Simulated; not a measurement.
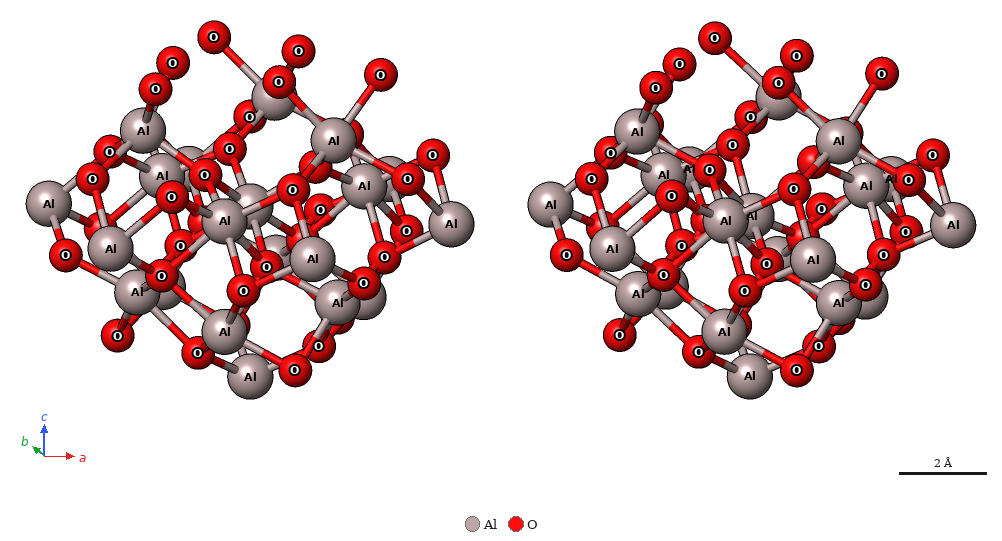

Two geometries of a defect cell of composition Al47O72 (cell charge −2), drawn at one scale. One is the start of a relaxation, the other its converged end. The picture is a ball-and-stick view of the atoms within 5.0 Å of the atom that moves most (axes of the cell of the calculation (origin shifted)), seen slightly off an axis.

The calculation used an electronic-structure code, DFT, PBEsol, PAW, plane waves. Set-up: plane-wave cutoff 420 eV; k-point mesh 1 × 1 × 1; mesh shifted by (0.25, 0.25, 0.25); collinear spin; atoms relaxed in a fixed cell; force threshold 0.03 eV/Å; at most 80 steps.

> Which geometry has the lower energy?

The left one is the relaxed one. The atoms of the start lie slightly off their symmetric places, so part of the fall in energy undoes that. The energy falls by 4.450 eV per cell of the calculation in 6 geometry steps. Largest force component: 5 eV/Å at the start, 0.022 eV/Å at the end. The largest move is that of an Al atom, 0.24 Å roughly along +c. By element the largest moves are Al 0.24 Å, O 0.15 Å. The cell stays as it was. Among the contacts that change: Al–O 1.937 → 1.775 Å, Al–O 1.822 → 1.971 Å, Al–O 1.998 → 1.850 Å, Al–O 1.984 → 1.857 Å. Bond angles that change, for instance: O–Al–O 159.9° → 176.1°, O–Al–O 78.0° → 92.7°, O–Al–O 162.2° → 176.1°.

Limits of the set-up: the cell is charged, on a uniform background, and energies carry no finite-size correction.

The PBEsol relaxation behind this (119 atoms in its input) needed 9.5 s on one NVIDIA GB200 GPU, with 8 threads of Arm Neoverse V2. The command was `dft run in.yaml --threads 8 --pin off --max-ram 118750MiB --runs-dir r --events-out ev --progress --plain --backend cuda --devices 0, --max-vram 170GiB`. The host was shared with other jobs. The program was a development build.
